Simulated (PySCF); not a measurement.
**InI: density, localisation and related maps**

```yaml
atoms:
  - { symbol: In, position_ang: [0.0000, 0.0000, -1.4690] }
  - { symbol: I, position_ang: [0.0000, 0.0000, 1.3300] }
```

Core potentials replace the inner electrons of In and I.

These are results of PBE0/cc-pVDZ(-PP), non-relativistic Hamiltonian with scalar-relativistic core potentials where named, at a bond length of 2.799 Å (PySCF), not measurements.

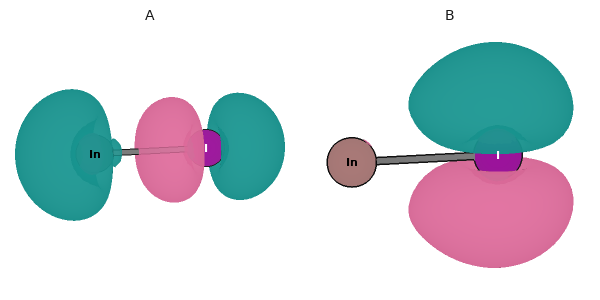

Figure 1. Two frontier orbitals, each drawn at the value that holds 80 % of its norm (teal and pink are the two phases), in no order; of a degenerate pair one member is drawn.

**Label each orbital by symmetry, say whether it is occupied, and order them by energy.**

Orbital B: π, occupied, −7.07 eV; mainly on I (95 %).
Orbital A: σ, occupied, −6.80 eV; shared between the atoms (In 45 %, I 55 %).

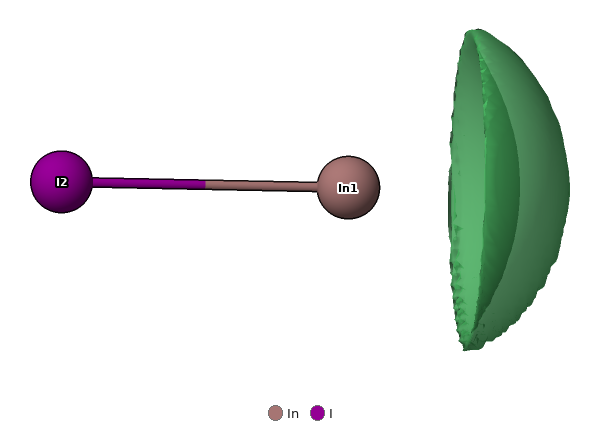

Figure 2. Isosurface of the electron localisation function at 0.85 (green), seen from one side. Only the valence region is drawn (cores and ρ < 0.01 e/Å³ removed).

**Where are the electrons localised?**

The ELF exceeds this value in one lobe on In, pointing away from the bonds (lone pairs).


In–I (2.80 Å): the ELF peaks at about 0.65 in the valence shell of I, 1.2 Å from its nucleus, and drops to about 0.15 between the two atoms.

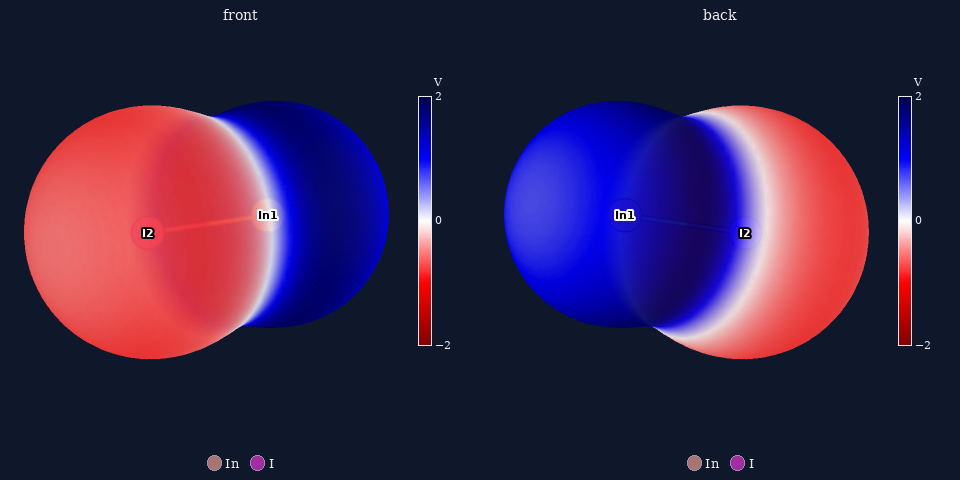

Figure 3. The electrostatic potential painted on the density surface at 0.002 e/bohr³, seen from the front and from behind; red is negative and blue positive.

**Describe the electrostatic potential map.**

The most negative region (about −0.8 V) lies over I2, the most positive (about +1.9 V) over In1.
